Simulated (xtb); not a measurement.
## C₄H₁₃NSn: geometry relaxation (part 1 of 3)

C₄H₁₃NSn (SnH3(NHtBu)), computed with GFN2-xTB, ALPB solvent toluene (xtb 6.7.1).

The geometry was optimised with GFN2-xTB.

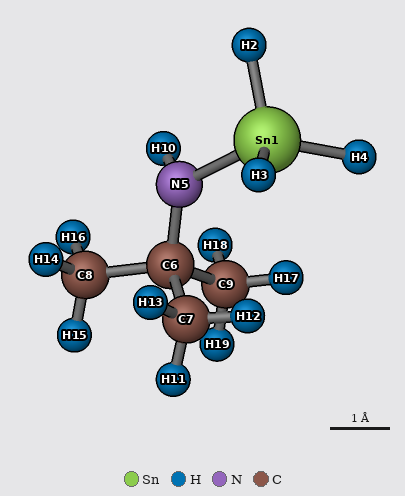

Fig. 1: The structure as given in the input (ball-and-stick view, seen at a tilt; atoms are numbered from 1 in the order of the input). Sticks mark near contacts.

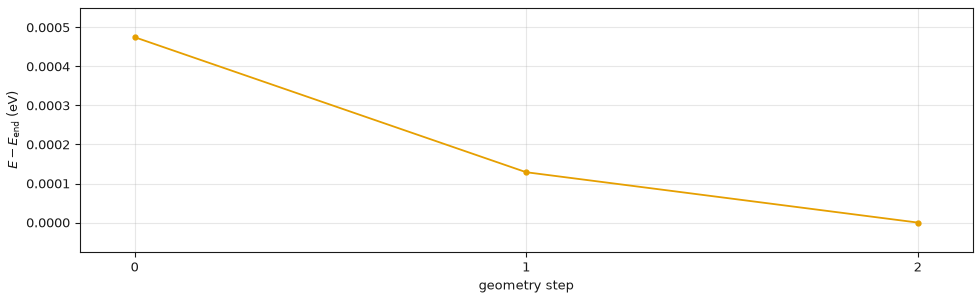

Fig. 2: Progress of the relaxation, step by step (steps are counted from 0). Over 2 geometry steps the energy falls by next to nothing (0.0 eV). The largest moves after the best rigid fit, 0.008 Å, are those of Sn1 and H3. Largest moves by element: H 0.008 Å, Sn 0.007 Å, C 0.003 Å, N 0.002 Å. Among the contacts that change: Sn1–N5 1.998 → 2.002 Å. (Atoms are counted from 1 in the order of the input.)

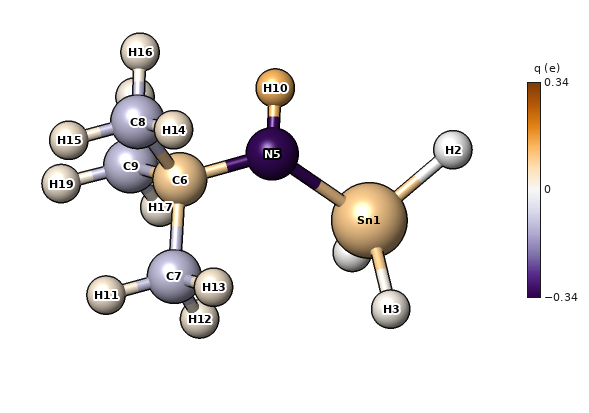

Fig. 3: Mulliken charges, as the colour of each atom (ball-and-stick view, seen at a tilt; atoms are numbered from 1 in the order of the input). By element: Sn +0.10, H 0.00 to +0.13, N −0.32 and C −0.11 to +0.09 e.

The input that produced these results follows, with the program's output.

Input (coord)
```
$coord
      1.942430586242      2.993741921155      3.283531422366  sn
      1.360016994632      3.007801483522      6.353618278956  h
      4.962364111484      2.399252979609      2.736210044891  h
      1.238432015773      5.834888457746      2.048841064319  h
     -0.027873460338      0.008239205903      2.076336579433  n
     -0.447865091536     -0.746536305533     -0.526761157239  c
      2.049710338337     -0.654582232309     -1.953220922413  c
     -1.434415512158     -3.468592301751     -0.485281668804  c
     -2.383983992522      0.963873707127     -1.831673738077  c
     -1.656099283838     -0.223913648507      3.053306088603  h
      1.829047018764     -1.423795251338     -3.843306095003  h
      2.707656283148      1.288944395085     -2.116039725311  h
      3.464869541285     -1.747014007694     -0.943653637593  h
     -0.090121038883     -4.677676870809      0.488683175828  h
     -1.699827546362     -4.167526406205     -2.398119143934  h
     -3.234530823954     -3.565365176593      0.504046649221  h
     -1.691928491161      2.901164238309     -1.877159445897  h
     -4.168017734997      0.933165657601     -0.808708295034  h
     -2.719863913913      0.343892360159     -3.760649474312  h
$end
```

File .CHRG
```
0
```

File .UHF
```
0
```

File xcontrol
```
$gbsa
   gbsagrid=vtight
$end
```

Launched with:
```bash
xtb coord --opt --gfn 2 -I xcontrol --alpb toluene | tee out.txt
```

Log
```
* xtb version 6.7.1
   ID    Z sym.   atoms
    1   50 sn     1
    2    1 h      2-4, 10-19
    3    7 n      5
    4    6 c      6-9

           -------------------------------------------------
          |                Calculation Setup                |
           -------------------------------------------------

          program call               : xtb coord --opt --gfn 2 -I xcontrol --alpb toluene
          coordinate file            : coord
          omp threads                :                     1

########################################################################
[WARNING] Please study the warnings concerning your input carefully
-1- readin_getIntValue: could not parse 'vtight'
########################################################################

           -------------------------------------------------
          |                 G F N 2 - x T B                 |
           -------------------------------------------------

      * Hamiltonian:
        H0-scaling (s, p, d)           1.850000    2.230000    2.230000
        zeta-weighting                 0.500000
      * Dispersion:
        s8                             2.700000
        a1                             0.520000
        a2                             5.000000
        s9                             5.000000
      * Repulsion:
        kExp                           1.500000    1.000000
        rExp                           1.000000
      * Coulomb:
        alpha                          2.000000
        third order                    shell-resolved
        anisotropic                    true
        a3                             3.000000
        a5                             4.000000
        cn-shift                       1.200000
        cn-exp                         4.000000
        max-rad                        5.000000

      * Solvation model:               ALPB
        Solvent                        toluene
        Parameter file                 internal GFN2-xTB/ALPB
        Dielectric constant                7.0000E+00
        Reference state                gsolv [1 M gas/solution]
        Free energy shift                  2.2081E-03 Eh       1.3856E+00 kcal/mol
        Temperature                        2.9815E+02 K
        Density                            8.6700E-01 kg/L
        Solvent mass                       7.8110E+01 g/mol
        Interaction kernel             P16
        Born radius scaling (c1)           1.7172E+00
        Born radii integrator          GBOBC
        Born offset                        0.0000E+00 a0       0.0000E+00 AA
        H-bond correction              false
        Ion screening                  false
        Surface tension                    1.0000E-05 Eh       1.5569E+01 dyn/cm
        Grid points                               230 per atom

          ...................................................
          :                      SETUP                      :
          :.................................................:
          :  # basis functions                  43          :
          :  # atomic orbitals                  42          :
          :  # shells                           26          :
          :  # electrons                        38          :
          :  max. iterations                   250          :
          :  Hamiltonian                  GFN2-xTB          :
          :  restarted?                      false          :
          :  GBSA solvation                   true          :
          :  PC potential                    false          :
          :  electronic temp.          300.0000000     K    :
          :  accuracy                    1.0000000          :
          :  -> integral cutoff          0.2500000E+02      :
          :  -> integral neglect         0.1000000E-07      :
          :  -> SCF convergence          0.1000000E-05 Eh   :
          :  -> wf. convergence          0.1000000E-03 e    :
          :  Broyden damping             0.4000000          :
          :  net charge                          0          :
          :  unpaired electrons                  0          :
          ...................................................

 iter      E             dE          RMSdq      gap      omega  full diag
   1    -20.2022679 -0.202023E+02  0.489E+00    3.85       0.0  T
   2    -20.2547969 -0.525289E-01  0.888E+00    6.58       1.0  T
   3    -20.3635755 -0.108779E+00  0.698E+00    6.21       1.0  T
   4    -20.4159922 -0.524167E-01  0.339E+00    5.61       1.0  T
   5    -20.4433928 -0.274006E-01  0.305E-01    5.28       1.0  T
   6    -20.4435988 -0.205975E-03  0.133E-01    5.36       1.0  T
   7    -20.4436000 -0.115356E-05  0.450E-02    5.39       1.0  T
   8    -20.4436096 -0.962838E-05  0.129E-02    5.40       1.8  T
   9    -20.4436096  0.152886E-07  0.938E-03    5.40       2.4  T
  10    -20.4436097 -0.135610E-06  0.422E-03    5.40       5.4  T
  11    -20.4436097 -0.348483E-07  0.977E-04    5.40      23.5  T
  12    -20.4436097 -0.861949E-09  0.285E-04    5.40      80.5  T

   *** convergence criteria satisfied after 12 iterations ***

         #    Occupation            Energy/Eh            Energy/eV
      -------------------------------------------------------------
         1        2.0000           -0.7682847             -20.9061
       ...           ...                  ...                  ...
        13        2.0000           -0.4563905             -12.4190
        14        2.0000           -0.4519935             -12.2994
        15        2.0000           -0.4447297             -12.1017
        16        2.0000           -0.4411275             -12.0037
        17        2.0000           -0.4383515             -11.9282
        18        2.0000           -0.4264953             -11.6055
        19        2.0000           -0.3648455              -9.9280 (HOMO)
        20                         -0.1665625              -4.5324 (LUMO)
        21                         -0.1388571              -3.7785
        22                         -0.1299640              -3.5365
        23                         -0.1217325              -3.3125
        24                         -0.0375550              -1.0219
       ...                                ...                  ...
        42                          0.7235465              19.6887
      -------------------------------------------------------------
                  HL-Gap            0.1982830 Eh            5.3956 eV
             Fermi-level           -0.2657040 Eh           -7.2302 eV

 SCC (total)                   0 d,  0 h,  0 min,  0.031 sec
 SCC setup                      ...        0 min,  0.001 sec (  3.567%)
 Dispersion                     ...        0 min,  0.000 sec (  0.680%)
 classical contributions        ...        0 min,  0.000 sec (  0.165%)
 integral evaluation            ...        0 min,  0.004 sec ( 14.328%)
 iterations                     ...        0 min,  0.016 sec ( 50.497%)
 molecular gradient             ...        0 min,  0.009 sec ( 29.750%)
 printout                       ...        0 min,  0.000 sec (  0.907%)

         :::::::::::::::::::::::::::::::::::::::::::::::::::::
         ::                     SUMMARY                     ::
         :::::::::::::::::::::::::::::::::::::::::::::::::::::
         :: total energy             -20.201647784717 Eh    ::
         :: total w/o Gsasa/hb       -20.193034887066 Eh    ::
         :: gradient norm              0.002183324803 Eh/a0 ::
         :: HOMO-LUMO gap              5.395555560338 eV    ::
         ::.................................................::
         :: SCC energy               -20.443553012999 Eh    ::
         :: -> isotropic ES            0.016735465784 Eh    ::
         :: -> anisotropic ES          0.004267293946 Eh    ::
         :: -> anisotropic XC          0.011776387972 Eh    ::
         :: -> dispersion             -0.013610954401 Eh    ::
         :: -> Gsolv                  -0.008960968737 Eh    ::
         ::    -> Gelec               -0.000348071086 Eh    ::
         ::    -> Gsasa               -0.010821040790 Eh    ::
         ::    -> Ghb                  0.000000000000 Eh    ::
         ::    -> Gshift               0.002208143139 Eh    ::
         :: repulsion energy           0.241905228282 Eh    ::
         :: add. restraining           0.000000000000 Eh    ::
         :: total charge              -0.000000000000 e     ::
         :::::::::::::::::::::::::::::::::::::::::::::::::::::

      -----------------------------------------------------------
     |                   =====================                   |
     |                        A N C O P T                        |
     |                   =====================                   |
     |               Approximate Normal Coordinate               |
     |                Rational Function Optimizer                |
      -----------------------------------------------------------
      -----------------------------------------------------------
     |                   =====================                   |
     |                        A N C O P T                        |
     |                   =====================                   |
     |               Approximate Normal Coordinate               |
     |                Rational Function Optimizer                |
      -----------------------------------------------------------

          ...................................................
          :                      SETUP                      :
          :.................................................:
          :   optimization level            normal          :
          :   max. optcycles                   200          :
          :   ANC micro-cycles                  20          :
          :   degrees of freedom                51          :
          :.................................................:
          :   RF solver                   davidson          :
          :   write xtbopt.log                true          :
          :   linear?                        false          :
          :   energy convergence         0.5000000E-05 Eh   :
          :   grad. convergence          0.1000000E-02 Eh/α :
          :   maxmium RF displ.          1.0000000          :
          :   Hlow (freq-cutoff)         0.1000000E-01      :
          :   Hmax (freq-cutoff)         5.0000000          :
          :   S6 in model hess.         20.0000000          :
          ...................................................

generating ANC from exact Hessian ...
Using Lindh-Hessian (1995)
 Shifting diagonal of input Hessian by    9.7600421988719294E-003
 Lowest  eigenvalues of input Hessian
    0.000000    0.000000    0.000000    0.000000    0.000000    0.000000
    0.010000    0.010869    0.011438    0.012672    0.012768    0.013106
    0.015501    0.016626    0.019487    0.019781    0.020195    0.020725
 Highest eigenvalues
    1.142112    1.146578    1.172267    1.247865    1.290115    1.388579

........................................................................
.............................. CYCLE    1 ..............................
........................................................................

 iter      E             dE          RMSdq      gap      omega  full diag
   1    -20.4436097 -0.204436E+02  0.990E-05    5.40       0.0  T
   2    -20.4436097 -0.281020E-11  0.509E-05    5.40     450.3  T
   3    -20.4436097  0.202505E-11  0.397E-05    5.40     577.5  T
     SCC iter.                  ...        0 min,  0.025 sec
     gradient                   ...        0 min,  0.028 sec
 * total energy  :   -20.2016478 Eh     change       -0.8934009E-10 Eh
   gradient norm :     0.0021836 Eh/α   predicted     0.0000000E+00 (-100.00%)
   displ. norm   :     0.0326774 α      lambda       -0.3796451E-04
   maximum displ.:     0.0183296 α      in ANC's #6, #8, #16, ...

........................................................................
.............................. CYCLE    2 ..............................
........................................................................

 iter      E             dE          RMSdq      gap      omega  full diag
   1    -20.4427555 -0.204428E+02  0.945E-02    5.40       0.0  T
   2    -20.4427628 -0.731147E-05  0.474E-02    5.38       1.0  T
   3    -20.4427603  0.252660E-05  0.395E-02    5.39       1.0  T
   4    -20.4427643 -0.400840E-05  0.116E-02    5.39       2.0  T
   5    -20.4427642  0.157201E-06  0.911E-03    5.39       2.5  T
   6    -20.4427643 -0.158309E-06  0.277E-03    5.39       8.3  T
   7    -20.4427643 -0.178585E-07  0.633E-04    5.39      36.2  T
   8    -20.4427643 -0.907949E-09  0.185E-04    5.39     124.3  T
     SCC iter.                  ...        0 min,  0.028 sec
     gradient                   ...        0 min,  0.036 sec
 * total energy  :   -20.2016605 Eh     change       -0.1273453E-04 Eh
   gradient norm :     0.0008195 Eh/α   predicted    -0.1907709E-04 (  49.81%)
   displ. norm   :     0.0288409 α      lambda       -0.9128344E-05
   maximum displ.:     0.0205408 α      in ANC's #6, #3, #5, ...

........................................................................
.............................. CYCLE    3 ..............................
........................................................................

 iter      E             dE          RMSdq      gap      omega  full diag
   1    -20.4424628 -0.204425E+02  0.759E-02    5.36       0.0  T
   2    -20.4424641 -0.129784E-05  0.377E-02    5.37       1.0  T
   3    -20.4424605  0.354762E-05  0.420E-02    5.36       1.0  T
   4    -20.4424648 -0.432340E-05  0.131E-02    5.36       1.7  T
   5    -20.4424649 -0.104423E-06  0.777E-03    5.36       3.0  T
   6    -20.4424651 -0.114773E-06  0.195E-03    5.37      11.8  T
   7    -20.4424651 -0.834409E-08  0.491E-04    5.37      46.8  T
   8    -20.4424651 -0.337430E-09  0.987E-05    5.37     232.4  T
     SCC iter.                  ...        0 min,  0.028 sec
     gradient                   ...        0 min,  0.012 sec
 * total energy  :   -20.2016653 Eh     change       -0.4739474E-05 Eh
   gradient norm :     0.0004087 Eh/α   predicted    -0.4566590E-05 (  -3.65%)
   displ. norm   :     0.0102926 α      lambda       -0.1614396E-05
   maximum displ.:     0.0063157 α      in ANC's #8, #3, #13, ...

   *** GEOMETRY OPTIMIZATION CONVERGED AFTER 3 ITERATIONS ***

------------------------------------------------------------------------
 total energy gain   :        -0.0000175 Eh       -0.0110 kcal/mol
 total RMSD          :         0.0073010 a0        0.0039 Å
 total power (kW/mol):        -0.0152927 (step)   -0.1882 (real)
------------------------------------------------------------------------

 ANCopt (total)                0 d,  0 h,  0 min,  0.244 sec
 optimizer setup                ...        0 min,  0.000 sec (  0.044%)
 model hessian                  ...        0 min,  0.033 sec ( 13.570%)
 ANC generation                 ...        0 min,  0.001 sec (  0.354%)
 coordinate transformation      ...        0 min,  0.000 sec (  0.032%)
 single point calculation       ...        0 min,  0.208 sec ( 85.314%)
 optimization log               ...        0 min,  0.001 sec (  0.210%)
 hessian update                 ...        0 min,  0.000 sec (  0.025%)
 rational function              ...        0 min,  0.000 sec (  0.198%)
```

Timing: the xtb run behind this (19 atoms in its input) took 0.48 s (wall time) on one thread of Intel Xeon at 2.5 GHz (Skylake/Cascade Lake). The host was shared with other jobs, which can slow a run.
